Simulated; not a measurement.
# Calculations on AlH₃Cl

Part 1: Relaxation

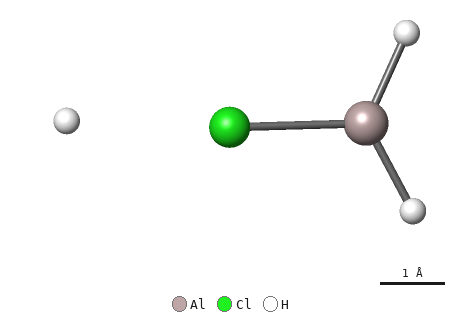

Starting structure of AlH$_{3}$Cl (multiplicity 2). The picture is a ball-and-stick view, seen face on.

The run was meant to prepare an end point of a later path (reaction) calculation, from a guessed geometry; whether the relaxed structure still is that end point isn't judged here.

Level of theory: UKS CAM-B3LYP/def2-SVP.

Input
```yaml
crystal:
  periodic: [false, false, false]
  atoms:
    - { symbol: Al, position_ang: [0.008012, 0.005675, -0.092828] }
    - { symbol: Cl, position_ang: [0.065129, 0.129425, 2.093011] }
    - { symbol: H, position_ang: [1.395129, -0.032783, -0.827495] }
    - { symbol: H, position_ang: [-1.413264, -0.032456, -0.759196] }
    - { symbol: H, position_ang: [-0.055006, -0.069862, 4.656508] }
magnetization:
  spin_polarized: true
  initial_magnetization: 1
basis:
  gaussian: { orbitals: def2-SVP }
hamiltonian:
  xc: cam_b3lyp
relax:
  f_tol: 0.03
  max_steps: 50
```

Run as
```bash
dft run input.yaml --threads 1 --pin off --max-ram 2048MiB --backend cpu --events-out ev --progress --plain --runs-dir out
```

**Where does the relaxation end?**

H5 moves most after the best rigid fit: 0.41 Å. By element the largest moves are H 0.41 Å, Cl 0.16 Å, Al 0.07 Å. Near-neighbour distances that change, for instance: Al1–Cl2 2.190 → 2.101 Å. Among the angles between lasting bonds that change: H3–Al1–H4 126.9° → 124.8°. Over 6 geometry steps the energy falls by 8.09 kJ/mol. The largest force component goes from 1.3 to 0.0034 eV/Å.

Final geometry:

```xyz
5

Al    0.0127    0.0110   -0.1589
Cl    0.0751    0.1500    1.9368
H     1.3830   -0.0361   -0.9267
H    -1.4005   -0.0356   -0.8445
H    -0.0704   -0.0893    5.0633
```

After the run, drawn alike:

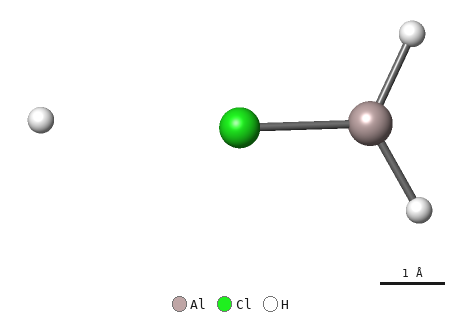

Limits of the set-up: the start holds two separate molecules, 2.6 Å apart at their closest, whose relative position is a soft coordinate and is computed without a dispersion correction.

Part 2: Relaxation

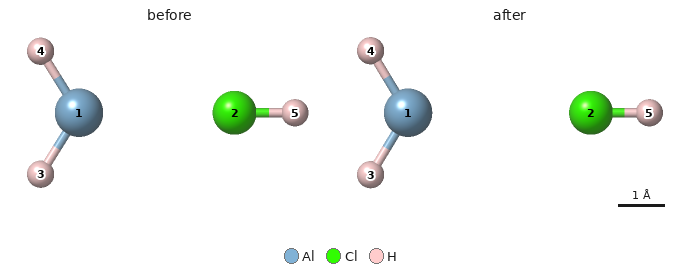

The structure of AlH3Cl (multiplicity 2) before (left) and after (right) a relaxation, at one scale.

Style: ball-and-stick. Shown at a tilt.

The run was meant to prepare an end point of a later path (reaction) calculation, from a guessed geometry; whether the relaxed structure still is that end point isn't judged here.

The calculation used UKS CAM-B3LYP/def2-SVP.

Input
```yaml
crystal:
  periodic: [false, false, false]
  atoms:
    - { symbol: Al, position_ang: [0.0, 0.000151, -0.287168] }
    - { symbol: Cl, position_ang: [-1.6e-05, -0.001229, 3.146901] }
    - { symbol: H, position_ang: [1.358266, 8.1e-05, -1.135074] }
    - { symbol: H, position_ang: [-1.358264, 8.1e-05, -1.135078] }
    - { symbol: H, position_ang: [1.4e-05, 0.000916, 4.48042] }
magnetization:
  spin_polarized: true
  initial_magnetization: 1
basis:
  gaussian: { orbitals: def2-SVP }
hamiltonian:
  xc: cam_b3lyp
relax:
  f_tol: 0.03
  max_steps: 50
```

Run as
```bash
dft run input.yaml --threads 1 --pin off --max-ram 2048MiB --backend cpu --events-out ev --progress --plain --runs-dir out
```

### What changed between the two?

Cl2 moves most after the best rigid fit: 0.36 Å. By element the largest moves are Cl 0.36 Å, H 0.32 Å, Al 0.24 Å. Near-neighbour distances that change, for instance: Al1–Cl2 3.434 → 4.040 Å, Cl2–H5 1.334 → 1.288 Å. Over 4 geometry steps the energy falls by 6.04 kJ/mol. The largest force component goes from 1.3 to 0.0084 eV/Å.

Limits of the set-up: the start holds two separate molecules, 3.4 Å apart at their closest, whose relative position is a soft coordinate and is computed without a dispersion correction.

Part 3: Path

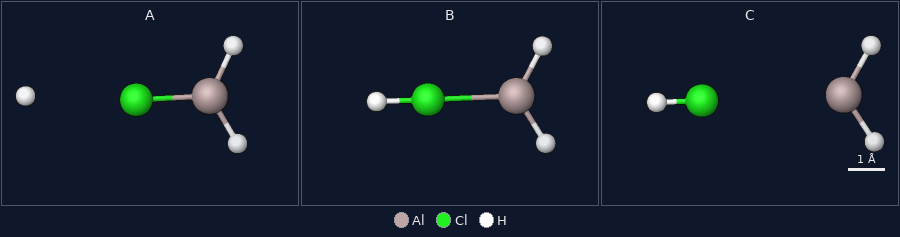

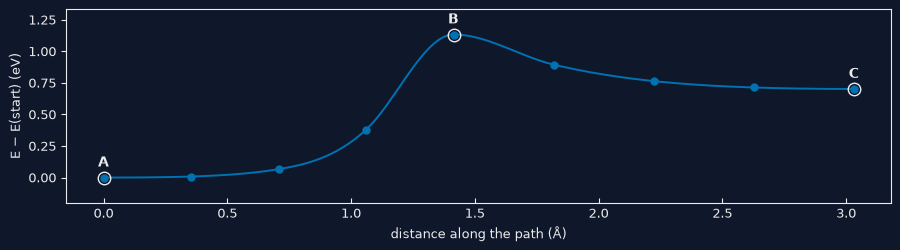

A search for the minimum-energy path of AlH₃Cl (multiplicity 2), made up at the start of AlH₂Cl and H by the nudged elastic band. Images are numbered from 0 (start) to 8 (end). Frames A to C are images 0, 4, 8. The picture is a ball-and-stick view, seen face on.

Method: UKS CAM-B3LYP/def2-SVP. Set-up: 7 movable images; climbing image; force threshold 0.05 eV/Å; iteration limit 60; starting path through a guess of the saddle point.

Describe the mechanism and the energy profile.

Answer. The energy climbs by 1.13 eV to image 4 and then falls by 0.43 eV, so the end point sits at +0.70 eV. Breaking: Al–Cl (2.10 → 4.04 Å). Forming: Cl–H (3.14 → 1.29 Å). The band converged in 9 iterations. The largest component of the band force went from 3.6 to 0.044 eV/Å. The climbing image converged on the top of the path. Its vibrational analysis gives 2 imaginary modes over 30i cm⁻¹, so it isn't confirmed as a transition state.

Limits of the set-up: the start holds two separate molecules, 3.1 Å apart at their closest, whose relative position is a soft coordinate and is computed without a dispersion correction.

Cost: 65 s on 1 thread of Intel(R) Xeon(R) 6975P-C (Granite Rapids) (shared host), peak memory 0.14 GiB.
